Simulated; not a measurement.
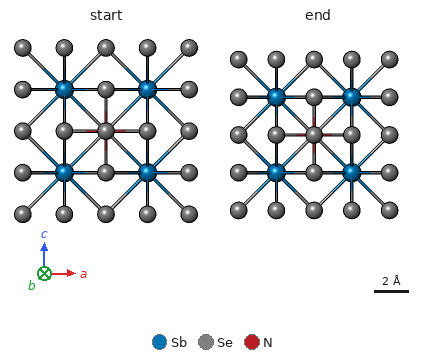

The structure of solid SbSe₃N (a generated structure, set up in Pm-3m) (coarse preliminary run) before (left) and after (right) a relaxation, at one scale.

The picture is a ball-and-stick view of the cell of the calculation, seen along the b axis.

Level of theory: DFT PBE, scalar-relativistic, plane waves, PAW. Settings: plane-wave cutoff 420 eV; k-point mesh 4 × 4 × 4; occupations gaussian; smearing width 0.1 eV; no spin polarisation; cell and atoms relaxed; force threshold 0.04 eV/Å; at most 70 steps.

**What changed between the two?**

Over 3 accepted moves (4 points after the start) the energy falls by 1.647 eV per cell of the calculation. All forces vanish by symmetry, so only the cell relaxes. The pressure goes from −12.27 to −0.39 GPa. At 1 point the geometry stayed and the basis and grid were re-selected for the new cell (energy shift of 7.3 meV per cell of the calculation at most each time). The atoms keep their places relative to the cell (all moves are under 0.005 Å). The drawn cell changes as follows: a = b = c 5.023 → 4.557 Å (−9.3 %); the volume changes by −25.3 %. Near-neighbour distances that change, for instance: Sb–Se 3.552 → 3.222 Å, Se–Se 3.552 → 3.222 Å, N–Se 2.512 → 2.278 Å. The space group stays Pm-3m (No. 221). The run took 34 s on 1 thread of Arm Neoverse N1, on a shared host, peak memory 0.4 GiB.
